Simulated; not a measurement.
## Run report: TaN (charge +6), single-point calculation

System: TaN (Pm-3m, 2 atoms in the cell, total charge +6).
Method: DFT, PBE, plane waves, PAW, no spin polarisation.

Some settings of this run were made unusual or wrong on purpose. Figures and captions count atoms from 1; the log counts them from 0 in places.

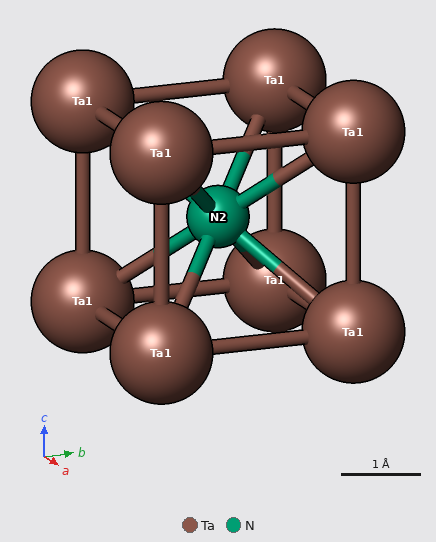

*The structure as given in the input (ball-and-stick view of the cell of the calculation, seen slightly off an axis; atoms are numbered from 1 in the order of the input). An atom can appear more than once, as a periodic image.*

Near neighbours in the periodic cell (some may lie outside the picture): Ta has 8 N at 2.28 Å and 6 Ta at 2.64 Å; N has 8 Ta at 2.28 Å.

**Input**
```yaml
crystal:
  lattice:
    - [2.6351220536, 0.0, 0.0]
    - [0.0, 2.6351220536, 0.0]
    - [0.0, 0.0, 2.6351220536]
  atoms:
    - { symbol: Ta, position: [0.0, 0.0, 0.0] }
    - { symbol: "N", position: [0.5, 0.5, 0.5] }
kpoints:
  mp_grid: { grid: [14, 14, 14] }
scf:
  occupations: { method: fermi_dirac, width: 0.05 }
  max_iter: 75
hamiltonian:
  xc: pbe
  pseudopotentials: { kind: paw }
output:
  forces: true
  stress: true
  eigenvalues: true
  populations: true
total_charge: 6
```

Launched with:
```bash
dft run input.yaml --threads 1 --pin off --max-ram 2048MiB --backend cpu --events-out ev --progress --plain --runs-dir out
```

**The program's output**
```
Engine: dft, aarch64-unknown-linux-gnu
Pseudopotentials: kind: paw
Pseudopotential: Ta, paw, valence charge 13, recommended cutoff 420 eV (normal), Ta.paw
Pseudopotential: N, paw, valence charge 5, recommended cutoff 420 eV (normal), N.paw
Functional definition: PBE
  parameter kappa = 0.804
  parameter beta = 0.06672455060314922
  exchange = pbe_x(kappa = kappa, mu = beta*pi^2/3)
  correlation = pbe_c(beta = beta)
Crystal: 2 atoms, lattice volume = 18.298 Å³
Basis set: ecut = 420 eV, 365 PW (Γ), exchange–correlation on 36×36×36 points (8 copies of the dense FFT grid, shifted against one another)
Bands: 10, of which v1, the nominal top of the filled ones, is band 6 counted from 1 (5 counted from 0)
Symmetry: 48 space group operations
Space group: Pm-3m (ITA 221), of the structure as read, at distance tolerance 2.6e-5 Å
k-points: 120 of 2744
Non-local potential: Ta, projectors of the file, l = 0: 3, l = 1: 2, l = 2: 2, l = 3: 1
Non-local potential: N, projectors of the file, l = 0: 2, l = 1: 2, l = 2: 1
PAW form: soft (Blöchl's): semilocal exchange-correlation on the pseudo side does not see the compensation charge
PAW one-centre angular grid: Ta, 590 points (default); XC on 64 Gauss nodes
PAW one-centre angular grid: N, 110 points (default); XC on 64 Gauss nodes
Initial density: superposition of atomic densities (neutral atoms scaled as one to the charged cell's electrons: chi_scale 0, normalization atom), corrected by the library's trained network
Initial wavefunctions: pseudopotential atomic-orbital guess
Functional: x = pbe(κ = 0.804, μ = 0.2195149727645171), c = pbe(β = 0.06672455060314922)
SCF iter   1: F=—  HF=-10456.512367 eV  |F-HF|=—  |Δ(HF+E_count)|=         —  Δρ=4.22e-1  dr2=3.54e1  ethr=1.77e-3  ⟨swp⟩=5.6  Hψ=8356  notcnv=0
preconditioner: auto → none  [metal: Δε(μ)=0.022 eV  Ē_g=7.503 eV  σ=0.050 eV  W_gap=0.11  n_scr=6 (ndim 8)  ℏωp=17.4 eV  f_vac=0.000  D(μ)=1.27/eV (n_scr^D=18)  sad-step TF]
SCF iter   2: F=—  HF=-10445.418929 eV  |F-HF|=—  |Δ(HF+E_count)|=    1.11e1  Δρ=2.26e-1  dr2=9.68e0  ethr=1.77e-3  ⟨swp⟩=4.0  Hψ=3944  notcnv=0  defer=3
SCF iter   3: F=—  HF=-10440.895699 eV  |F-HF|=—  |Δ(HF+E_count)|=    4.52e0  Δρ=5.54e-2  dr2=6.83e-1  ethr=1.77e-3  ⟨swp⟩=4.6  Hψ=4062  notcnv=0  defer=2
SCF iter   4: F=—  HF=-10440.616597 eV  |F-HF|=—  |Δ(HF+E_count)|=   2.79e-1  Δρ=1.53e-2  dr2=3.08e-2  ethr=1.77e-3  ⟨swp⟩=4.8  Hψ=3146  notcnv=0  defer=2
SCF iter   5: F=—  HF=-10440.619564 eV  |F-HF|=—  |Δ(HF+E_count)|=   2.97e-3  Δρ=6.06e-3  dr2=8.72e-3  ethr=2.57e-4  ⟨swp⟩=4.3  Hψ=3017  notcnv=0  defer=3
SCF iter   6: F=—  HF=-10440.615848 eV  |F-HF|=—  |Δ(HF+E_count)|=   3.72e-3  Δρ=1.90e-3  dr2=8.87e-4  ethr=7.27e-5  ⟨swp⟩=2.1  Hψ=1905  notcnv=0  defer=2
SCF iter   7: F=—  HF=-10440.615433 eV  |F-HF|=—  |Δ(HF+E_count)|=   4.15e-4  Δρ=2.40e-4  dr2=1.34e-5  ethr=7.39e-6  ⟨swp⟩=2.3  Hψ=1639  notcnv=0  defer=2
SCF iter   8: F=—  HF=-10440.614377 eV  |F-HF|=—  |Δ(HF+E_count)|=   1.06e-3  Δρ=2.59e-5  dr2=3.62e-8  ethr=8.33e-10  ⟨swp⟩=7.9  Hψ=9595  notcnv=0
SCF iter   9: F=-10440.614377 eV  HF=-10440.614377 eV  |F-HF|=7.60e-10  |Δ(HF+E_count)|=   7.24e-8  Δρ=2.38e-6  dr2=9.54e-10  ethr=3.02e-10  ⟨swp⟩=2.5  Hψ=4292  notcnv=0
SCF 1 converged in 9 iterations: F = -10440.614377 eV  dr2 = 9.54e-10
  greatest PAW one-centre occupation: 0.999 electrons in one spin orbital (limit 2), on the Ta atom at site 0 (counted from 0), in its partial waves of l = 0
```

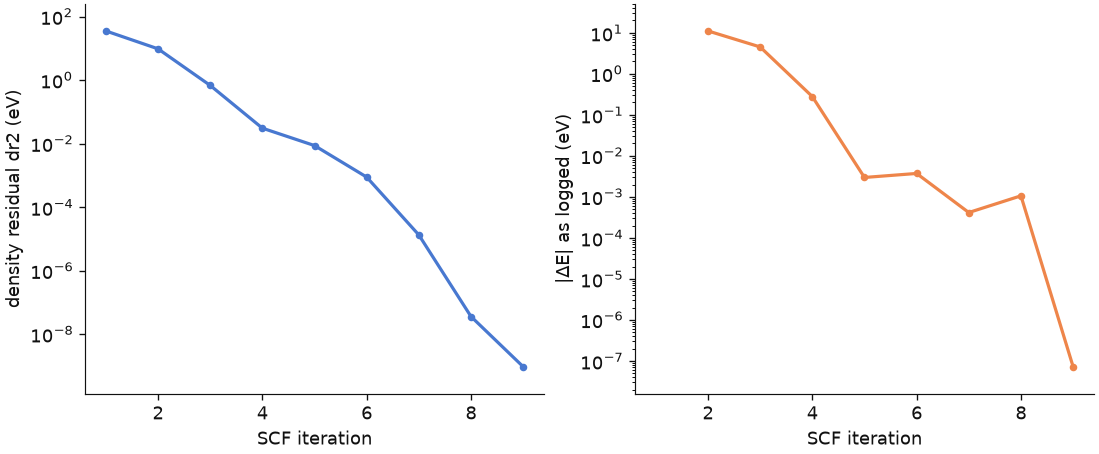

*Convergence of the self-consistent field: density residual dr2 and size of the energy change against the SCF iteration.*

The residual falls at every step.

```
SCF converged after 9 iterations
Free energy (F): -10440.614377 eV
Harris-Foulkes:  -10440.614377 eV  (|F-HF|=7.60e-10)
Internal energy: -10440.602008 eV  (E = F + TS)
E sigma→0 (E₀):  -10440.608193 eV
Entropy (-TS):   -0.012369 eV (-6.185 meV/atom)
Fermi energy:    16.802144 eV
--- Per-component energies (eV) ---
  E_band       = -95.998253
  E_kinetic    = 348.008402
  E_local      = -466.005760  (includes V_loc(G=0)·N_el)
  E_nonlocal   = 36.795692
  E_hartree    = 143.932431
  E_xc         = -210.461425
  E_vxc        = -192.205258  (∫ρ·V_xc dr)
  E_paw        = -8504.099272  (= ΣΔE_a)
  E_vpaw       = -110.456638  (= ΣTr[D̂ρ^β])
  E_aug_tail   = 0.000148  (compensation charges beyond the density's cutoff)
  E_ewald      = -1788.772224
  E_smearing   = -0.012369  (= −TS)
  E_closure    = -0.000000  (closes the sum)
  E_deformation_potential = 197.492634  (in the stress; not in F)
  Σ components = -10440.614377   (vs F -10440.614377, Δ=0.00e0)
--- Forces (eV/Å), atoms counted from 1 ---
  atom   1  Ta     0.00000000    -0.00000000     0.00000000
  atom   2  N      0.00000000    -0.00000000     0.00000000
  max |Σ_I F_I| component: 9.33e-30 eV/Å
--- Stress (GPa, compression-positive) ---
      582.638430       0.000000       0.000000
        0.000000     582.638430       0.000000
        0.000000       0.000000     582.638430
  P = ⅓ Tr σ = 582.6384 GPa (5826.384 kbar)
--- Band table (eV; the first three rows and the last of 120) ---
  k-point 0: bands = ["-43.0893", "-8.6897", "-8.6897", "-8.6897", "4.8430", "19.4147", "19.4147", "19.4147", "22.9678", "22.9678"]
  k-point 1: bands = ["-43.0833", "-8.7806", "-8.6815", "-8.6815", "4.9411", "19.1047", "19.3666", "19.3666", "23.0226", "23.3349"]
  k-point 2: bands = ["-43.0664", "-9.0289", "-8.6585", "-8.6585", "5.2175", "18.3504", "19.2292", "19.2292", "23.1804", "24.2882"]
  k-point 119: bands = ["-42.7355", "-9.7246", "-9.7246", "-9.7246", "7.8025", "15.1007", "15.1007", "15.1007", "31.1009", "31.1009"]
--- Löwdin populations: 2 sites ---
  site symbol       q [e]
     0     Ta      8.7763
     1      N      3.2159
  spilling = 0.000648 (of n_electrons = 12.000000)
```

**File populations.tsv**
```
# site	symbol	l	j	q
# orbitals = lowdin
# n_electrons = 12.000000
# spilling = 0.000648
0	Ta	0_5S	-	1.905175
0	Ta	0_6S	-	0.260450
0	Ta	1_5P	-	5.886676
0	Ta	2_5D	-	0.724025
1	N	0_2S	-	1.576456
1	N	1_2P	-	1.639439
```

**What the run reported**

```tsv
quantity	value
outcome	converged
space group (tolerance 0.01 Å)	Pm-3m (221)
electrons treated	12
free energy	−10440.6144 eV
Fermi energy	16.802 eV
pressure	582.64 GPa
largest force (length of the vector)	under 0.001 eV/Å
hardware	1 thread of Arm Neoverse V1, 112 GiB of memory available, shared host
wall time	3.6 s
peak memory	0.29 GiB
```

A setting was made wrong on purpose: a charge that the system can't hold (`total_charge`). The cell cannot bind or give up so many electrons; the background charge dominates. The program still converged, but the numbers can't be taken as results for the intended system. The cell is charged and computed with a neutralising background, so its energy and pressure depend on the cell and aren't those of a real crystal.
